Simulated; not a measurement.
## Run report: BSiNH₅ClF₂, molecular dynamics (part 1 of 3)

System: BSiNH₅ClF₂.
Method: RKS BLYP-D4/def2-SVP.

It belongs to a series of runs on one base structure; here: dynamics from the highest image of the converged band. Figures and captions count atoms from 1; the log counts them from 0 in places.

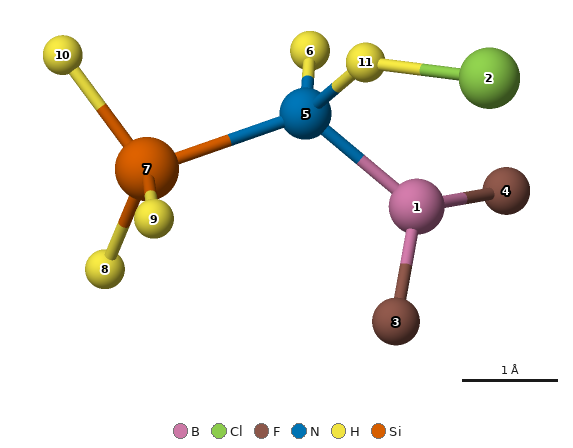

**Figure 1.** The input geometry (ball-and-stick view, seen at a tilt; atoms are numbered from 1 in the order of the input). Bond lengths as drawn: B–F 1.33 to 1.34 Å, B–N 1.53 Å, Cl–H 1.59 Å, H–N 1.03 to 1.30 Å, H–Si 1.49 Å and N–Si 1.82 Å.

Results in brief

```json
{"quantity": "outcome", "value": "finished"}
{"quantity": "mean temperature over the second half", "value": "472 K"}
{"quantity": "trajectory", "value": "200 steps, 100 fs"}
{"quantity": "ensemble", "value": "nve"}
{"quantity": "temperature in the input", "value": "100.0 K"}
{"quantity": "time step", "value": "0.5 fs"}
{"quantity": "potential energy (last step)", "value": "−28072.9434 eV"}
{"quantity": "mean-field energy (last step)", "value": "−28072.3683 eV"}
{"quantity": "largest force (length of the vector) (last step)", "value": "2.232 eV/Å"}
{"quantity": "hardware", "value": "4 threads of Intel Xeon (Granite Rapids), 32 GiB of memory available, shared host"}
{"quantity": "wall time", "value": "2.3 min (CPU time 8.6 min)"}
{"quantity": "peak memory", "value": "0.19 GiB"}
```

Notes

So short a trajectory is not equilibrated.

The input
```yaml
crystal:
  periodic: [false, false, false]
  atoms:
    - { symbol: B, position_ang: [0.11498, -0.635774, -0.045103] }
    - { symbol: Cl, position_ang: [-0.604388, 1.14336, 1.495363] }
    - { symbol: F, position_ang: [1.38605, -0.323618, -0.324829] }
    - { symbol: F, position_ang: [-0.804464, -0.634978, -1.012646] }
    - { symbol: "N", position_ang: [-0.12336, -1.528686, 1.169089] }
    - { symbol: H, position_ang: [-0.97396, -2.100182, 1.060894] }
    - { symbol: Si, position_ang: [1.277317, -2.363955, 1.973566] }
    - { symbol: H, position_ang: [1.965468, -3.27147, 1.005756] }
    - { symbol: H, position_ang: [2.187395, -1.292207, 2.462776] }
    - { symbol: H, position_ang: [0.689755, -3.150194, 3.100587] }
    - { symbol: H, position_ang: [-0.47319, -0.422496, 1.748647] }
basis:
  gaussian: { orbitals: def2-SVP }
hamiltonian:
  xc: blyp
  dispersion: d4
md:
  timestep: 0.5
  n_steps: 200
  ensemble: nve
  temperature: 100.0
  initial_velocities: maxwell_boltzmann
  seed: 2125
```

Run as:
```bash
dft run input.yaml --threads 4 --pin off --max-ram 5120MiB --backend cpu --events-out ev --progress --plain --runs-dir out
```

What the program printed
```
Engine: dft, x86_64-unknown-linux-gnu
Functional definition: BLYP
  parameter beta = 0.0042
  parameter a = 0.04918
  parameter b = 0.132
  parameter c = 0.2533
  parameter d = 0.349
  exchange = b88_x(beta = beta)
  correlation = lyp_c(a = a, b = b, c = c, d = d)
1303 factors; their error is unknown
mean field evaluation 1: about -28064.5644 eV, gradient 6.5e1 eV
mean field evaluation 2: about -28047.6683 eV, gradient 1.1e2 eV
mean field evaluation 4: about -28072.1444 eV, gradient 6.9e0 eV
mean field evaluation 8: about -28072.2549 eV, gradient 1.3e-1 eV
mean field evaluation 16: about -28072.1721 eV, gradient 4.4e-4 eV
mean field -28072.17208739 eV, -1031.6332962101 hartree, gradient 2.3e-5 eV, S^2 0.000000; 0 other end points of the search recorded, 0 dependent functions left out
the calculation of the forces begins
reference -28072.17243068 eV, -1031.6333088257 hartree; 33, 33 occupied and 84, 84 virtual orbitals, 1303 factors
md step     0: t =     0.00 fs  T =   100.0 K  F+E_penalty+E_count = -28072.75016210 eV  E_kin = 0.116334 eV  conserved = -28072.63382810 eV  (29 SCF iters)
these checks for a lower state are left out or cut short: starts, cluster_reference, orbital_swaps, neighbouring_geometries, increment
1303 factors; their error is unknown
mean field -28072.17131696 eV, -1031.6332678971 hartree, gradient 9.9e-6 eV, S^2 0.000000; 0 other end points of the search recorded, 0 dependent functions left out
the calculation of the forces begins
reference -28072.17166045 eV, -1031.6332805203 hartree; 33, 33 occupied and 84, 84 virtual orbitals, 1303 factors
md step     1: t =     0.50 fs  T =    99.4 K  F+E_penalty+E_count = -28072.74941216 eV  E_kin = 0.115585 eV  conserved = -28072.63382679 eV  (32 SCF iters, 3 dispersion substeps)
[... from here on the SCF iterations and repeated set-up lines of each step are left out, up to the last step ...]
md step     2: t =     1.00 fs  T =    97.4 K  F+E_penalty+E_count = -28072.74711210 eV  E_kin = 0.113292 eV  conserved = -28072.63382051 eV  (32 SCF iters, 3 dispersion substeps)
md step     3: t =     1.50 fs  T =    94.2 K  F+E_penalty+E_count = -28072.74336716 eV  E_kin = 0.109557 eV  conserved = -28072.63381002 eV  (32 SCF iters, 3 dispersion substeps)
md step     4: t =     2.00 fs  T =    89.9 K  F+E_penalty+E_count = -28072.73835098 eV  E_kin = 0.104555 eV  conserved = -28072.63379607 eV  (32 SCF iters, 3 dispersion substeps)
md step     5: t =     2.50 fs  T =    84.7 K  F+E_penalty+E_count = -28072.73229215 eV  E_kin = 0.098513 eV  conserved = -28072.63377942 eV  (32 SCF iters, 3 dispersion substeps)
md step     6: t =     3.00 fs  T =    78.8 K  F+E_penalty+E_count = -28072.72545854 eV  E_kin = 0.091697 eV  conserved = -28072.63376160 eV  (33 SCF iters, 3 dispersion substeps)
md step     7: t =     3.50 fs  T =    72.5 K  F+E_penalty+E_count = -28072.71813776 eV  E_kin = 0.084394 eV  conserved = -28072.63374363 eV  (33 SCF iters, 3 dispersion substeps)
md step     8: t =     4.00 fs  T =    66.1 K  F+E_penalty+E_count = -28072.71061955 eV  E_kin = 0.076893 eV  conserved = -28072.63372655 eV  (33 SCF iters, 3 dispersion substeps)
md step     9: t =     4.50 fs  T =    59.7 K  F+E_penalty+E_count = -28072.70317887 eV  E_kin = 0.069468 eV  conserved = -28072.63371136 eV  (33 SCF iters, 3 dispersion substeps)
md step    10: t =     5.00 fs  T =    53.6 K  F+E_penalty+E_count = -28072.69606140 eV  E_kin = 0.062363 eV  conserved = -28072.63369848 eV  (33 SCF iters, 3 dispersion substeps)
md step    11: t =     5.50 fs  T =    48.0 K  F+E_penalty+E_count = -28072.68947398 eV  E_kin = 0.055786 eV  conserved = -28072.63368837 eV  (33 SCF iters, 3 dispersion substeps)
md step    12: t =     6.00 fs  T =    42.9 K  F+E_penalty+E_count = -28072.68357882 eV  E_kin = 0.049898 eV  conserved = -28072.63368109 eV  (25 SCF iters, 3 dispersion substeps)
md step    13: t =     6.50 fs  T =    38.5 K  F+E_penalty+E_count = -28072.67849296 eV  E_kin = 0.044817 eV  conserved = -28072.63367644 eV  (25 SCF iters, 3 dispersion substeps)
md step    14: t =     7.00 fs  T =    34.9 K  F+E_penalty+E_count = -28072.67429178 eV  E_kin = 0.040618 eV  conserved = -28072.63367398 eV  (24 SCF iters, 3 dispersion substeps)
md step    15: t =     7.50 fs  T =    32.1 K  F+E_penalty+E_count = -28072.67101559 eV  E_kin = 0.037342 eV  conserved = -28072.63367330 eV  (24 SCF iters, 3 dispersion substeps)
md step    16: t =     8.00 fs  T =    30.1 K  F+E_penalty+E_count = -28072.66867684 eV  E_kin = 0.035003 eV  conserved = -28072.63367398 eV  (24 SCF iters, 3 dispersion substeps)
md step    17: t =     8.50 fs  T =    28.9 K  F+E_penalty+E_count = -28072.66726668 eV  E_kin = 0.033591 eV  conserved = -28072.63367560 eV  (24 SCF iters, 3 dispersion substeps)
md step    18: t =     9.00 fs  T =    28.4 K  F+E_penalty+E_count = -28072.66675943 eV  E_kin = 0.033081 eV  conserved = -28072.63367819 eV  (24 SCF iters, 3 dispersion substeps)
md step    19: t =     9.50 fs  T =    28.7 K  F+E_penalty+E_count = -28072.66711337 eV  E_kin = 0.033431 eV  conserved = -28072.63368188 eV  (30 SCF iters, 3 dispersion substeps)
md step    20: t =    10.00 fs  T =    29.7 K  F+E_penalty+E_count = -28072.66826928 eV  E_kin = 0.034582 eV  conserved = -28072.63368685 eV  (24 SCF iters, 3 dispersion substeps)
md step    21: t =    10.50 fs  T =    31.3 K  F+E_penalty+E_count = -28072.67014732 eV  E_kin = 0.036454 eV  conserved = -28072.63369319 eV  (32 SCF iters, 3 dispersion substeps)
md step    22: t =    11.00 fs  T =    33.5 K  F+E_penalty+E_count = -28072.67264494 eV  E_kin = 0.038944 eV  conserved = -28072.63370103 eV  (32 SCF iters, 3 dispersion substeps)
md step    23: t =    11.50 fs  T =    36.0 K  F+E_penalty+E_count = -28072.67563660 eV  E_kin = 0.041926 eV  conserved = -28072.63371026 eV  (32 SCF iters, 3 dispersion substeps)
md step    24: t =    12.00 fs  T =    38.9 K  F+E_penalty+E_count = -28072.67897730 eV  E_kin = 0.045257 eV  conserved = -28072.63372014 eV  (32 SCF iters, 3 dispersion substeps)
md step    25: t =    12.50 fs  T =    41.9 K  F+E_penalty+E_count = -28072.68251105 eV  E_kin = 0.048781 eV  conserved = -28072.63373004 eV  (32 SCF iters, 3 dispersion substeps)
md step    26: t =    13.00 fs  T =    45.0 K  F+E_penalty+E_count = -28072.68608184 eV  E_kin = 0.052343 eV  conserved = -28072.63373912 eV  (32 SCF iters, 3 dispersion substeps)
md step    27: t =    13.50 fs  T =    48.0 K  F+E_penalty+E_count = -28072.68954692 eV  E_kin = 0.055800 eV  conserved = -28072.63374652 eV  (32 SCF iters, 3 dispersion substeps)
md step    28: t =    14.00 fs  T =    50.7 K  F+E_penalty+E_count = -28072.69278998 eV  E_kin = 0.059038 eV  conserved = -28072.63375160 eV  (32 SCF iters, 3 dispersion substeps)
md step    29: t =    14.50 fs  T =    53.3 K  F+E_penalty+E_count = -28072.69573203 eV  E_kin = 0.061978 eV  conserved = -28072.63375374 eV  (32 SCF iters, 3 dispersion substeps)
md step    30: t =    15.00 fs  T =    55.5 K  F+E_penalty+E_count = -28072.69833956 eV  E_kin = 0.064587 eV  conserved = -28072.63375275 eV  (32 SCF iters, 3 dispersion substeps)
md step    31: t =    15.50 fs  T =    57.5 K  F+E_penalty+E_count = -28072.70062773 eV  E_kin = 0.066879 eV  conserved = -28072.63374864 eV  (32 SCF iters, 3 dispersion substeps)
md step    32: t =    16.00 fs  T =    59.2 K  F+E_penalty+E_count = -28072.70265983 eV  E_kin = 0.068918 eV  conserved = -28072.63374193 eV  (32 SCF iters, 3 dispersion substeps)
md step    33: t =    16.50 fs  T =    60.9 K  F+E_penalty+E_count = -28072.70454162 eV  E_kin = 0.070808 eV  conserved = -28072.63373321 eV  (32 SCF iters, 3 dispersion substeps)
md step    34: t =    17.00 fs  T =    62.5 K  F+E_penalty+E_count = -28072.70641221 eV  E_kin = 0.072689 eV  conserved = -28072.63372317 eV  (32 SCF iters, 3 dispersion substeps)
md step    35: t =    17.50 fs  T =    64.2 K  F+E_penalty+E_count = -28072.70843177 eV  E_kin = 0.074719 eV  conserved = -28072.63371285 eV  (32 SCF iters, 3 dispersion substeps)
md step    36: t =    18.00 fs  T =    66.2 K  F+E_penalty+E_count = -28072.71076584 eV  E_kin = 0.077062 eV  conserved = -28072.63370364 eV  (32 SCF iters, 3 dispersion substeps)
md step    37: t =    18.50 fs  T =    68.7 K  F+E_penalty+E_count = -28072.71356653 eV  E_kin = 0.079870 eV  conserved = -28072.63369686 eV  (32 SCF iters, 3 dispersion substeps)
md step    38: t =    19.00 fs  T =    71.6 K  F+E_penalty+E_count = -28072.71695252 eV  E_kin = 0.083259 eV  conserved = -28072.63369394 eV  (30 SCF iters, 3 dispersion substeps)
md step    39: t =    19.50 fs  T =    75.0 K  F+E_penalty+E_count = -28072.72098787 eV  E_kin = 0.087292 eV  conserved = -28072.63369633 eV  (32 SCF iters, 3 dispersion substeps)
md step    40: t =    20.00 fs  T =    79.0 K  F+E_penalty+E_count = -28072.72566185 eV  E_kin = 0.091957 eV  conserved = -28072.63370520 eV  (32 SCF iters, 3 dispersion substeps)
md step    41: t =    20.50 fs  T =    83.5 K  F+E_penalty+E_count = -28072.73087268 eV  E_kin = 0.097151 eV  conserved = -28072.63372134 eV  (31 SCF iters, 3 dispersion substeps)
md step    42: t =    21.00 fs  T =    88.3 K  F+E_penalty+E_count = -28072.73641857 eV  E_kin = 0.102673 eV  conserved = -28072.63374508 eV  (31 SCF iters, 3 dispersion substeps)
md step    43: t =    21.50 fs  T =    93.0 K  F+E_penalty+E_count = -28072.74200029 eV  E_kin = 0.108225 eV  conserved = -28072.63377525 eV  (31 SCF iters, 3 dispersion substeps)
md step    44: t =    22.00 fs  T =    97.5 K  F+E_penalty+E_count = -28072.74724313 eV  E_kin = 0.113434 eV  conserved = -28072.63380873 eV  (31 SCF iters, 3 dispersion substeps)
md step    45: t =    22.50 fs  T =   101.4 K  F+E_penalty+E_count = -28072.75174626 eV  E_kin = 0.117905 eV  conserved = -28072.63384077 eV  (31 SCF iters, 3 dispersion substeps)
md step    46: t =    23.00 fs  T =   104.3 K  F+E_penalty+E_count = -28072.75516354 eV  E_kin = 0.121301 eV  conserved = -28072.63386300 eV  (31 SCF iters, 3 dispersion substeps)
md step    47: t =    23.50 fs  T =   106.1 K  F+E_penalty+E_count = -28072.75732316 eV  E_kin = 0.123457 eV  conserved = -28072.63386616 eV  (31 SCF iters, 3 dispersion substeps)
md step    48: t =    24.00 fs  T =   107.0 K  F+E_penalty+E_count = -28072.75836417 eV  E_kin = 0.124522 eV  conserved = -28072.63384168 eV  (31 SCF iters, 3 dispersion substeps)
md step    49: t =    24.50 fs  T =   107.5 K  F+E_penalty+E_count = -28072.75885109 eV  E_kin = 0.125065 eV  conserved = -28072.63378622 eV  (31 SCF iters, 3 dispersion substeps)
md step    50: t =    25.00 fs  T =   108.4 K  F+E_penalty+E_count = -28072.75979749 eV  E_kin = 0.126089 eV  conserved = -28072.63370804 eV  (31 SCF iters, 3 dispersion substeps)
md step    51: t =    25.50 fs  T =   110.8 K  F+E_penalty+E_count = -28072.76252193 eV  E_kin = 0.128894 eV  conserved = -28072.63362838 eV  (31 SCF iters, 3 dispersion substeps)
md step    52: t =    26.00 fs  T =   115.8 K  F+E_penalty+E_count = -28072.76831429 eV  E_kin = 0.134738 eV  conserved = -28072.63357666 eV  (31 SCF iters, 3 dispersion substeps)
md step    53: t =    26.50 fs  T =   124.1 K  F+E_penalty+E_count = -28072.77799036 eV  E_kin = 0.144412 eV  conserved = -28072.63357839 eV  (31 SCF iters, 3 dispersion substeps)
md step    54: t =    27.00 fs  T =   135.7 K  F+E_penalty+E_count = -28072.79151691 eV  E_kin = 0.157875 eV  conserved = -28072.63364164 eV  (32 SCF iters, 3 dispersion substeps)
md step    55: t =    27.50 fs  T =   149.7 K  F+E_penalty+E_count = -28072.80790573 eV  E_kin = 0.174155 eV  conserved = -28072.63375055 eV  (31 SCF iters, 3 dispersion substeps)
md step    56: t =    28.00 fs  T =   164.7 K  F+E_penalty+E_count = -28072.82546316 eV  E_kin = 0.191591 eV  conserved = -28072.63387186 eV  (30 SCF iters, 3 dispersion substeps)
md step    57: t =    28.50 fs  T =   179.1 K  F+E_penalty+E_count = -28072.84229848 eV  E_kin = 0.208328 eV  conserved = -28072.63397004 eV  (31 SCF iters, 3 dispersion substeps)
md step    58: t =    29.00 fs  T =   191.6 K  F+E_penalty+E_count = -28072.85687191 eV  E_kin = 0.222852 eV  conserved = -28072.63402028 eV  (30 SCF iters, 3 dispersion substeps)
md step    59: t =    29.50 fs  T =   201.5 K  F+E_penalty+E_count = -28072.86837967 eV  E_kin = 0.234364 eV  conserved = -28072.63401535 eV  (31 SCF iters, 3 dispersion substeps)
md step    60: t =    30.00 fs  T =   208.8 K  F+E_penalty+E_count = -28072.87687993 eV  E_kin = 0.242917 eV  conserved = -28072.63396255 eV  (31 SCF iters, 3 dispersion substeps)
md step    61: t =    30.50 fs  T =   214.3 K  F+E_penalty+E_count = -28072.88318999 eV  E_kin = 0.249312 eV  conserved = -28072.63387773 eV  (31 SCF iters, 3 dispersion substeps)
md step    62: t =    31.00 fs  T =   219.1 K  F+E_penalty+E_count = -28072.88864437 eV  E_kin = 0.254865 eV  conserved = -28072.63377987 eV  (31 SCF iters, 3 dispersion substeps)
md step    63: t =    31.50 fs  T =   224.5 K  F+E_penalty+E_count = -28072.89480228 eV  E_kin = 0.261116 eV  conserved = -28072.63368580 eV  (31 SCF iters, 3 dispersion substeps)
md step    64: t =    32.00 fs  T =   231.7 K  F+E_penalty+E_count = -28072.90316820 eV  E_kin = 0.269557 eV  conserved = -28072.63361106 eV  (31 SCF iters, 3 dispersion substeps)
md step    65: t =    32.50 fs  T =   241.9 K  F+E_penalty+E_count = -28072.91494174 eV  E_kin = 0.281373 eV  conserved = -28072.63356867 eV  (31 SCF iters, 3 dispersion substeps)
md step    66: t =    33.00 fs  T =   255.5 K  F+E_penalty+E_count = -28072.93080474 eV  E_kin = 0.297235 eV  conserved = -28072.63356983 eV  (31 SCF iters, 3 dispersion substeps)
md step    67: t =    33.50 fs  T =   272.6 K  F+E_penalty+E_count = -28072.95074508 eV  E_kin = 0.317122 eV  conserved = -28072.63362338 eV  (31 SCF iters, 3 dispersion substeps)
md step    68: t =    34.00 fs  T =   292.4 K  F+E_penalty+E_count = -28072.97393537 eV  E_kin = 0.340203 eV  conserved = -28072.63373193 eV  (31 SCF iters, 3 dispersion substeps)
md step    69: t =    34.50 fs  T =   313.6 K  F+E_penalty+E_count = -28072.99871906 eV  E_kin = 0.364833 eV  conserved = -28072.63388612 eV  (31 SCF iters, 3 dispersion substeps)
md step    70: t =    35.00 fs  T =   334.2 K  F+E_penalty+E_count = -28073.02278793 eV  E_kin = 0.388731 eV  conserved = -28072.63405672 eV  (31 SCF iters, 3 dispersion substeps)
md step    71: t =    35.50 fs  T =   352.0 K  F+E_penalty+E_count = -28073.04365150 eV  E_kin = 0.409457 eV  conserved = -28072.63419405 eV  (30 SCF iters, 3 dispersion substeps)
md step    72: t =    36.00 fs  T =   365.5 K  F+E_penalty+E_count = -28073.05941980 eV  E_kin = 0.425184 eV  conserved = -28072.63423547 eV  (31 SCF iters, 3 dispersion substeps)
md step    73: t =    36.50 fs  T =   374.4 K  F+E_penalty+E_count = -28073.06974214 eV  E_kin = 0.435608 eV  conserved = -28072.63413373 eV  (31 SCF iters, 3 dispersion substeps)
md step    74: t =    37.00 fs  T =   380.4 K  F+E_penalty+E_count = -28073.07644987 eV  E_kin = 0.442548 eV  conserved = -28072.63390194 eV  (31 SCF iters, 3 dispersion substeps)
md step    75: t =    37.50 fs  T =   386.5 K  F+E_penalty+E_count = -28073.08327238 eV  E_kin = 0.449636 eV  conserved = -28072.63363642 eV  (31 SCF iters, 3 dispersion substeps)
md step    76: t =    38.00 fs  T =   396.1 K  F+E_penalty+E_count = -28073.09432224 eV  E_kin = 0.460838 eV  conserved = -28072.63348446 eV  (31 SCF iters, 3 dispersion substeps)
md step    77: t =    38.50 fs  T =   411.2 K  F+E_penalty+E_count = -28073.11190905 eV  E_kin = 0.478361 eV  conserved = -28072.63354777 eV  (31 SCF iters, 3 dispersion substeps)
md step    78: t =    39.00 fs  T =   430.9 K  F+E_penalty+E_count = -28073.13506482 eV  E_kin = 0.501262 eV  conserved = -28072.63380323 eV  (30 SCF iters, 3 dispersion substeps)
md step    79: t =    39.50 fs  T =   452.0 K  F+E_penalty+E_count = -28073.15989854 eV  E_kin = 0.525780 eV  conserved = -28072.63411876 eV  (30 SCF iters, 3 dispersion substeps)
md step    80: t =    40.00 fs  T =   470.4 K  F+E_penalty+E_count = -28073.18156331 eV  E_kin = 0.547217 eV  conserved = -28072.63434661 eV  (31 SCF iters, 3 dispersion substeps)
md step    81: t =    40.50 fs  T =   483.2 K  F+E_penalty+E_count = -28073.19649285 eV  E_kin = 0.562085 eV  conserved = -28072.63440774 eV  (31 SCF iters, 3 dispersion substeps)
```
